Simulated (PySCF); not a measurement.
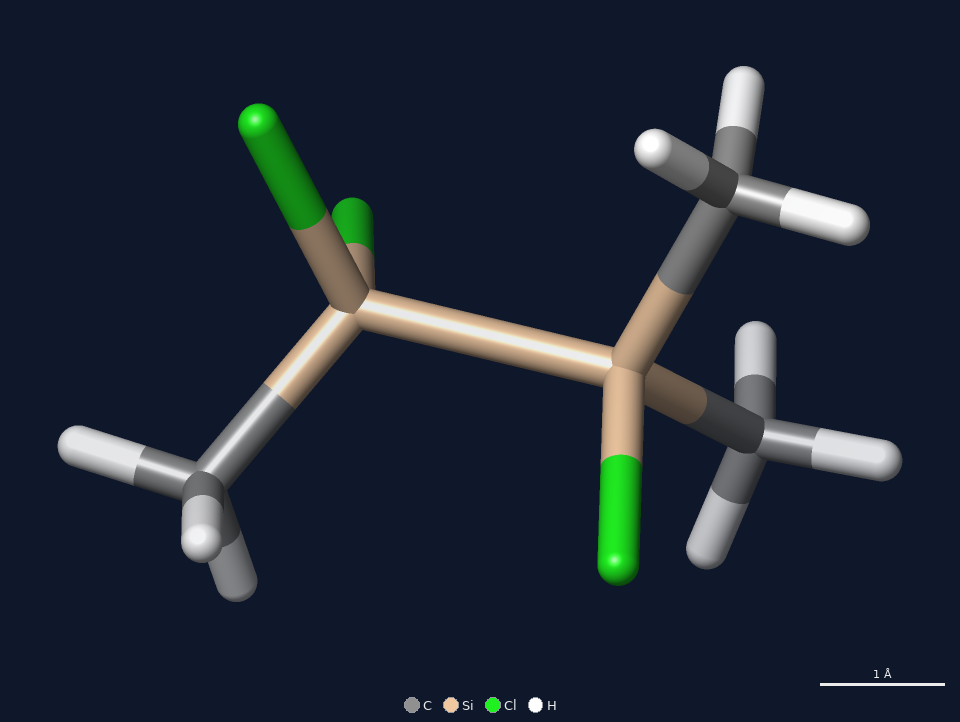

Every bond is drawn as one stick, whatever its order.

The geometry was computed by an optimisation with GFN2-xTB. No frequency run is at hand to confirm it as a minimum.

What does the picture show?

The molecule is C₃H₉Cl₃Si₂. As SMILES it reads `C[Si](C)(Cl)[Si](C)(Cl)Cl`. It has no ring. The point group is C1. Coordination: 3 C tetrahedral; 2 Si tetrahedral.

More results for the same structure follow; atom numbers are the same in all pictures, views and colours differ.

**Shape**

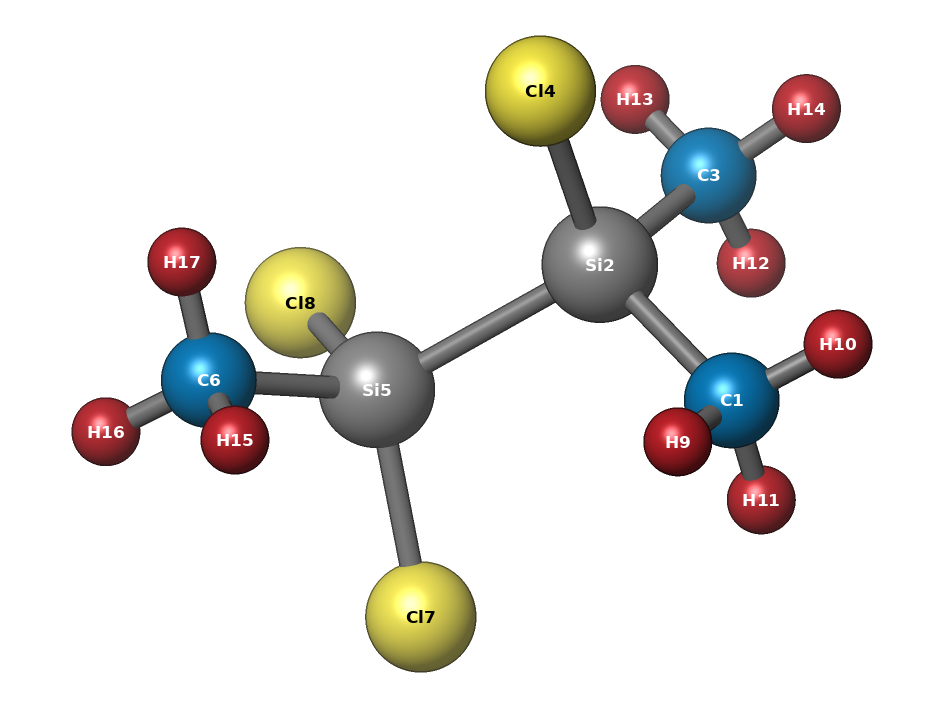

The atoms are numbered. No frequency run is at hand to confirm it as a minimum.

Which atoms are bonded, and how long are the bonds?

```
   bond  length (Å)   order
 C1–Si2       1.907  single
  C1–H9       1.086  single
 C1–H10       1.087  single
 C1–H11       1.085  single
 Si2–C3       1.907  single
Si2–Cl4       2.043  single
Si2–Si5       2.340  single
 C3–H12       1.086  single
 C3–H13       1.087  single
 C3–H14       1.087  single
 Si5–C6       1.906  single
Si5–Cl7       2.044  single
Si5–Cl8       2.041  single
 C6–H15       1.086  single
 C6–H16       1.088  single
 C6–H17       1.086  single
```

**Electronic properties**

No frequency run is at hand to confirm it as a minimum. Method: PBE0/pcSseg-1, gas phase (PySCF 2.14.0).

Computed properties:

- dipole moment: 1.40 D
- HOMO energy (Kohn–Sham orbital): −7.97 eV
- LUMO energy (Kohn–Sham orbital): −0.55 eV
- HOMO–LUMO gap: 7.42 eV

**Charges**

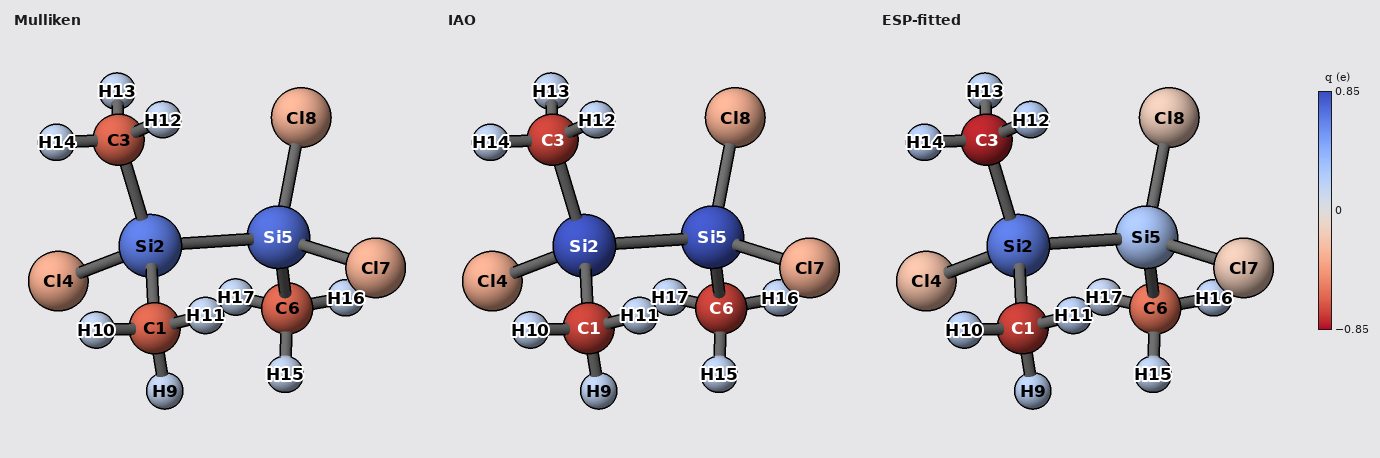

Atomic charges of one calculation by 3 schemes, on one colour scale. No frequency run is at hand to confirm it as a minimum. Method: PBE0/pcSseg-1 (PySCF 2.14.0).

**On which atom do the schemes disagree most?**

On Si5 (from 0.27 to 0.79 e).

List the charges (e), one line for each set of equivalent atoms.

| atom | Mulliken | IAO | ESP-fitted |
| --- | --- | --- | --- |
| C1 | −0.60 | −0.71 | −0.73 |
| Si2 | 0.64 | 0.80 | 0.65 |
| C3 | −0.60 | −0.71 | −0.79 |
| Cl4 | −0.32 | −0.32 | −0.22 |
| Si5 | 0.70 | 0.79 | 0.27 |
| C6 | −0.60 | −0.72 | −0.56 |
| Cl7 | −0.30 | −0.31 | −0.16 |
| Cl8 | −0.30 | −0.31 | −0.15 |
| H9 | 0.15 | 0.16 | 0.18 |
| H10 | 0.15 | 0.16 | 0.20 |
| H11 | 0.15 | 0.17 | 0.19 |
| H12 | 0.15 | 0.16 | 0.21 |
| H13 | 0.16 | 0.17 | 0.18 |
| H14 | 0.15 | 0.16 | 0.22 |
| H15 | 0.15 | 0.17 | 0.16 |
| H16 | 0.16 | 0.17 | 0.18 |
| H17 | 0.16 | 0.17 | 0.15 |

**NMR shielding**

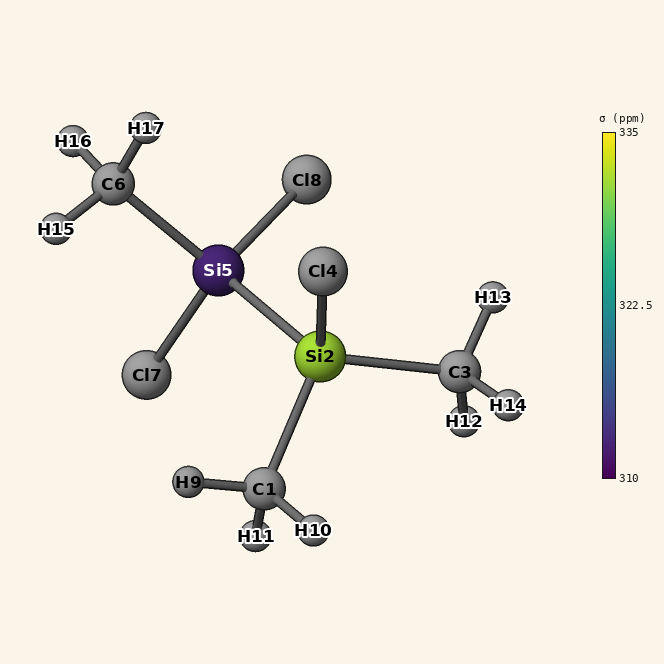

Atoms are coloured by their isotropic NMR shieldings (Si only, the others grey). No frequency run is at hand to confirm it as a minimum. Level of theory: GIAO PBE0/pcSseg-1 NMR shielding, non-relativistic, gas phase (PySCF 2.14.0).

List the isotropic NMR shieldings of the Si atoms.

| atom | σ (ppm) |
| --- | --- |
| Si2 | 331.7 |
| Si5 | 312.6 |

**Quadrupole coupling**

No frequency run is at hand to confirm it as a minimum. Electric field gradients from the ground-state density, PBE0/pcSseg-1 (PySCF 2.14.0), non-relativistic apart from any core potentials.

Give the largest field-gradient component, the quadrupole coupling constant and the asymmetry for 35Cl at Cl4 (Q = −81.7 mb), 35Cl at Cl7 (Q = −81.7 mb), 35Cl at Cl8 (Q = −81.7 mb), 2H at H9 (Q = 2.86 mb), 2H at H10 (Q = 2.86 mb).

| atom | V_zz (a.u.) | e²qQ/h (MHz) | η |
| --- | --- | --- | --- |
| Cl4 | 2.086 | −40.0 | 0.04 |
| Cl7 | 2.111 | −40.5 | 0.05 |
| Cl8 | 2.123 | −40.7 | 0.07 |
| H9 | 0.323 | 0.217 | 0.01 |
| H10 | 0.324 | 0.217 | 0.01 |

Mulliken values depend strongly on the basis set and can even reverse the polarity of a bond. The geometry is semi-empirical. Around Si such bond lengths and angles can be off by a tenth of an ångström or more and by several degrees, and values that hang on the shape move with them.

Run time: the PBE0/pcSseg-1 NMR shielding run behind this (17 atoms in its input) needed 43 s on one thread (processor not recorded).
